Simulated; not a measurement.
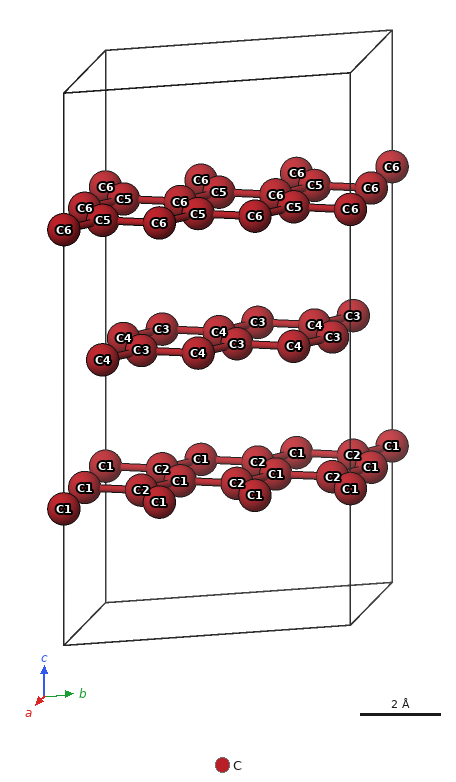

Fig. 1: The input geometry (ball-and-stick view of the 2 × 3 repeat of the cell, with the vacuum cut short, seen slightly off an axis; atoms are numbered from 1 in the order of the input). An atom can appear more than once, as a periodic image. Near neighbours in the periodic cell (some may lie outside the picture): C has 3 C at 1.45 Å.

Single-point calculation, with input and output: C

C (slab, 6 atoms in the cell), computed with DFT, PBEsol, all-electron LAPW, scalar-relativistic, no spin polarisation.

It belongs to a series of runs on one base structure; here: no images along the normal, LAPW. Figures and captions count atoms from 1; the log counts them from 0 in places.

**Input**
```yaml
crystal:
  lattice:
    - [2.5129241671, 0.0, 0.0]
    - [-1.2564620836, 2.1762561665, 0.0]
    - [0.0, 0.0, 20.6165]
  atoms:
    - { symbol: C, position: [0.0, 0.0, 0.3264177849] }
    - { symbol: C, position: [0.3333333333, 0.6666666667, 0.3264393478] }
    - { symbol: C, position: [0.3333333333, 0.6666666667, 0.5000215696] }
    - { symbol: C, position: [0.6666666667, 0.3333333333, 0.500067636] }
    - { symbol: C, position: [0.6666666667, 0.3333333333, 0.6735163693] }
    - { symbol: C, position: [0.0, 0.0, 0.6735372912] }
  periodic: [true, true, false]
kpoints:
  mp_grid: { grid: [12, 12, 1] }
scf:
  occupations: { method: fermi_dirac, width: 0.02 }
hamiltonian:
  xc: pbesol
  pseudopotentials: { kind: all_electron, lapw: { basis_error: 0.001 } }
output:
  forces: true
  stress: true
  eigenvalues: true
```

Command:
```bash
dft run input.yaml --threads 2 --pin off --max-ram 4096MiB --backend cpu --events-out ev --progress --plain --runs-dir out
```

**Output**
```
Warning: crystal.periodic: the lattice vector that does not repeat stood 0.000° off the slab's normal, 20.616 Å along it as the deck builds it. The run solves the slab on a vector along the normal, 38.113 Å long, with every atom where it was (on the deck's vector they left 13.46 Å outside them, and the widest stretch free of ions among them is 3.58 Å). A fractional position that the run reports is one of the run's cell, which starts as this one, and not of the deck's: it goes into a deck with that cell's vectors. The slab on that cell runs as it stands in a deck that lists each atom with its symbol and moment, types crystal.periodic and leaves out crystal.checkpoint, crystal.saddle_side, crystal.structure_sha256, crystal.space_group, crystal.setting, crystal.reduce_to_primitive, crystal.supercell, crystal.defects and each atom's wyckoff. Where those keys changed the vectors of the plane, lay the indices of each lattice_plane and lattice_line anew on these rows. Along the normal they count this vector already. An outside_sphere can name other atoms there (type this run's as sites). In the order of the run's atom list the slab is: crystal.lattice: [[2.5129241671, 0.0, 0.0], [-1.2564620836, 2.1762561665, 0.0], [0.0, -0.0, 38.1127786032679]]; position: [0.0, 0.0, 0.17657049706194433]; position: [0.33333333330000003, 0.6666666667, 0.1765821611689484]; position: [0.33333333330000003, 0.6666666667, 0.27047869684249426]; position: [0.6666666667000001, 0.3333333333, 0.270503615727194]; position: [0.6666666667000001, 0.3333333333, 0.3643279429247088]; position: [0.0, 0.0, 0.3643392602929815];
crystal.periodic: the lattice vector that does not repeat stood 0.000° off the slab's normal, 20.616 Å along it as the deck builds it. The run solves the slab on a vector along the normal, 38.113 Å long, with every atom where it was (on the deck's vector they left 13.46 Å outside them, and the widest stretch free of ions among them is 3.58 Å). A fractional position that the run reports is one of the run's cell, which starts as this one, and not of the deck's: it goes into a deck with that cell's vectors. The slab on that cell runs as it stands in a deck that lists each atom with its symbol and moment, types crystal.periodic and leaves out crystal.checkpoint, crystal.saddle_side, crystal.structure_sha256, crystal.space_group, crystal.setting, crystal.reduce_to_primitive, crystal.supercell, crystal.defects and each atom's wyckoff. Where those keys changed the vectors of the plane, lay the indices of each lattice_plane and lattice_line anew on these rows. Along the normal they count this vector already. An outside_sphere can name other atoms there (type this run's as sites). In the order of the run's atom list the slab is: crystal.lattice: [[2.5129241671, 0.0, 0.0], [-1.2564620836, 2.1762561665, 0.0], [0.0, -0.0, 38.1127786032679]]; position: [0.0, 0.0, 0.17657049706194433]; position: [0.33333333330000003, 0.6666666667, 0.1765821611689484]; position: [0.33333333330000003, 0.6666666667, 0.27047869684249426]; position: [0.6666666667000001, 0.3333333333, 0.270503615727194]; position: [0.6666666667000001, 0.3333333333, 0.3643279429247088]; position: [0.0, 0.0, 0.3643392602929815];
LAPW: plane waves up to 11.524 Å⁻¹, error target 1.0e-3 eV per atom; small_component_spin mean_spin; C in spheres of 0.725 Å, 6 of its electrons in bands, Dirac shells [] (how accurate: hamiltonian.pseudopotentials.lapw.basis_error, Limitations)
Engine: dft, aarch64-unknown-linux-gnu
Pseudopotentials: kind: all_electron
Pseudopotential: C, LAPW, valence charge 6, lapw/all_electron/scalar/gaussian/C, Koelling and Harmon's equation, gaussian nucleus
Functional definition: PBEsol
  exchange = pbesol_x
  correlation = pbesol_c
Crystal: 6 atoms, lattice volume = 208.430 Å³
Basis set: ecut = 505.98292551871214 eV, 5365 PW (Γ), exchange–correlation at level 2
Bands: 24, of which v1, the nominal top of the filled ones, is band 18 counted from 1 (17 counted from 0)
Symmetry: 6 space group operations
Space group: P3m1 (ITA 156), of the structure as read, at distance tolerance 5.9e-5 Å
k-points: 19 of 144 (time reversal used)
Non-local potential: C, projectors of the file, none
Initial density: superposition of atomic densities (neutral atoms: chi_scale 0, normalization atom)
Initial wavefunctions: plane waves of lowest kinetic energy (no species holds an atomic orbital)
Functional: x = pbesol(κ = 0.804, μ = 0.12345679012345678), c = pbesol(β = 0.046)
iter 1 solved again at ethr=1.78e-2 eV; its pass at ethr=1.00e-1 eV (dr2=6.40e0 eV) is discarded
SCF iter   1: F=—  HF=-6198.613629 eV  |F-HF|=—  |Δ(HF+E_count)|=         —  Δρ=5.91e-2  dr2=6.46e0  ethr=1.78e-2  ⟨swp⟩=4.3  Hψ=3136  notcnv=0
preconditioner: auto → LDOS  [metal: Δε(μ)=0.005 eV  Ē_g=15.786 eV  σ=0.020 eV  W_gap=0.06  n_scr=24 (ndim 8)  ℏωp=12.6 eV  f_vac=0.706  D(μ)=0.69/eV (n_scr^D=8)  β→1.0]
SCF iter   2: F=—  HF=-6195.941245 eV  |F-HF|=—  |Δ(HF+E_count)|=    2.67e0  Δρ=2.28e-2  dr2=1.09e0  ethr=1.78e-2  ⟨swp⟩=4.1  Hψ=1484  notcnv=0  defer=9
SCF iter   3: F=—  HF=-6195.607234 eV  |F-HF|=—  |Δ(HF+E_count)|=   3.34e-1  Δρ=1.18e-2  dr2=2.82e-1  ethr=3.02e-3  ⟨swp⟩=3.5  Hψ=1425  notcnv=0  defer=6
SCF iter   4: F=—  HF=-6195.535695 eV  |F-HF|=—  |Δ(HF+E_count)|=         —  Δρ=3.38e-3  dr2=5.75e-2  ethr=7.82e-4  ⟨swp⟩=4.2  Hψ=1464  notcnv=0  defer=10
the basis was enlarged: its passes take 180.2 KiB over the memory plan, 2 of 2 planned eigensolver slots
iter 5 solved again at ethr=2.51e-6 eV; its pass at ethr=1.60e-4 eV (dr2=9.03e-4 eV) is discarded
SCF iter   5: F=—  HF=-6195.519336 eV  |F-HF|=—  |Δ(HF+E_count)|=   1.64e-2  Δρ=1.17e-3  dr2=9.10e-4  ethr=2.51e-6  ⟨swp⟩=3.4  Hψ=2424  notcnv=0  defer=5
SCF iter   6: F=—  HF=-6195.520057 eV  |F-HF|=—  |Δ(HF+E_count)|=   7.21e-4  Δρ=2.00e-4  dr2=4.10e-5  ethr=2.51e-6  ⟨swp⟩=3.7  Hψ=1390  notcnv=0  defer=3
SCF iter   7: F=—  HF=-6195.520091 eV  |F-HF|=—  |Δ(HF+E_count)|=   3.44e-5  Δρ=3.51e-5  dr2=1.41e-6  ethr=1.14e-7  ⟨swp⟩=3.3  Hψ=1296  notcnv=0  defer=2
SCF iter   8: F=-6195.520093 eV  HF=-6195.520093 eV  |F-HF|=5.05e-8  |Δ(HF+E_count)|=   2.54e-6  Δρ=5.94e-6  dr2=6.63e-8  ethr=3.92e-9  ⟨swp⟩=3.0  Hψ=1193  notcnv=0
SCF 1 converged in 8 iterations: F = -6195.520093 eV  dr2 = 6.63e-8
```

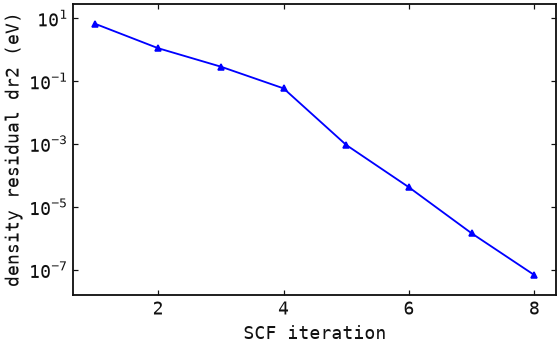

Fig. 2: Convergence of the self-consistent field: density residual dr2 against the SCF iteration. The residual falls at every step.

```
SCF converged after 8 iterations
Free energy (F): -6195.520093 eV
Harris-Foulkes:  -6195.520093 eV  (|F-HF|=5.05e-8)
Internal energy: -6195.519330 eV  (E = F + TS)
E sigma→0 (E₀):  -6195.519712 eV
Entropy (-TS):   -0.000764 eV (-0.127 meV/atom)
Fermi energy:    -4.501209 eV
--- Per-component energies (eV) ---
  E_band       = -3553.320047
  E_kinetic    = 6153.451900
  E_xc         = -851.648308
  E_electrostatic = -11497.322922  (all electrons and nuclei)
  E_smearing   = -0.000764  (= −TS)
  E_closure    = 0.000000  (closes the sum)
  E_atoms      = -6137.804150  (free atoms, spherical and without spin; not in F)
  Σ components = -6195.520093   (vs F -6195.520093, Δ=0.00e0)
  Basis errors (estimates in eV, not in F): energy 6.7e-4 per atom: plane waves 6.3e-4 (4.2e-4 summed), levels above the bands 3.6e-149, relativity 7.3e-9, radial functions 3.7e-5, core shells 0.0e0; eigenvalues (radial functions only) 1.8e-6; not estimated: angular momenta, meshes, grids; target (lapw.basis_error) 1.0e-3; muffin-tin radii C 0.725 Å
--- Forces (eV/Å), atoms counted from 1 ---
  atom   1  C      0.00000000    -0.00000000    -0.00138392
  atom   2  C      0.00000000     0.00000000     0.00111055
  atom   3  C     -0.00000000    -0.00000000    -0.00168170
  atom   4  C      0.00000000     0.00000000     0.00138179
  atom   5  C     -0.00000000    -0.00000000    -0.00131702
  atom   6  C      0.00000000     0.00000000     0.00171932
  max |Σ_I F_I| component: 1.71e-4 eV/Å
--- 2D stress c σ (N/m, compression-positive) ---
      -25.127919       0.000000       0.000000
        0.000000     -25.127919       0.000000
        0.000000       0.000000       0.000000
  P = ½ c Tr σ = -25.1279 N/m
--- Band table (eV; the first three rows and the last of 19) ---
  k-point 0: bands = ["-269.3099", "-269.3096", "-269.3043", "-269.2862", "-269.2862", "-269.2837", "-23.5914", "-23.5277", "-23.4569", "-12.2722", "-11.7802", "-11.2361", "-7.5260", "-7.5260", "-7.5243", "-7.5243", "-7.5164", "-7.5164", "-0.8396", "-0.5737", "0.2886", "0.5657", "0.9152", "1.8169"]
  k-point 1: bands = ["-269.3096", "-269.3093", "-269.3040", "-269.2865", "-269.2864", "-269.2840", "-23.4321", "-23.3690", "-23.2990", "-12.0814", "-11.5926", "-11.0526", "-8.1660", "-8.1615", "-8.1507", "-7.8487", "-7.8453", "-7.8356", "-0.6299", "-0.3600", "0.4996", "0.7836", "1.1248", "2.0269"]
  k-point 2: bands = ["-269.3088", "-269.3085", "-269.3031", "-269.2873", "-269.2872", "-269.2849", "-22.9559", "-22.8949", "-22.8269", "-11.5133", "-11.0350", "-10.5080", "-9.7701", "-9.7592", "-9.7420", "-8.6042", "-8.5984", "-8.5863", "-0.0016", "0.2800", "1.1303", "1.4367", "1.7525", "2.6485"]
  k-point 18: bands = ["-269.3039", "-269.3034", "-269.2942", "-269.2938", "-269.2924", "-269.2922", "-16.8906", "-16.8904", "-16.8631", "-16.8627", "-16.8318", "-16.8317", "-14.6877", "-14.6876", "-14.6814", "-4.7390", "-4.7378", "-4.5056", "-4.4968", "-4.2605", "-4.2593", "5.7050", "5.8015", "5.8016"]
  the weakly bound empty levels are not read free of the cell's end (augmented_plane_waves)
```

**Results in brief**

| quantity | value |
| --- | --- |
| outcome | converged |
| electrons in bands (core shells apart) | 36 |
| free energy | −6195.5201 eV |
| Fermi energy | −4.501 eV |
| largest force (length of the vector) | 0.002 eV/Å |
| hardware | 2 threads of Arm Neoverse N1, 24 GiB of memory available, shared host |
| wall time | 1.9 min (CPU time 3.7 min) |
| peak memory | 1.8 GiB |
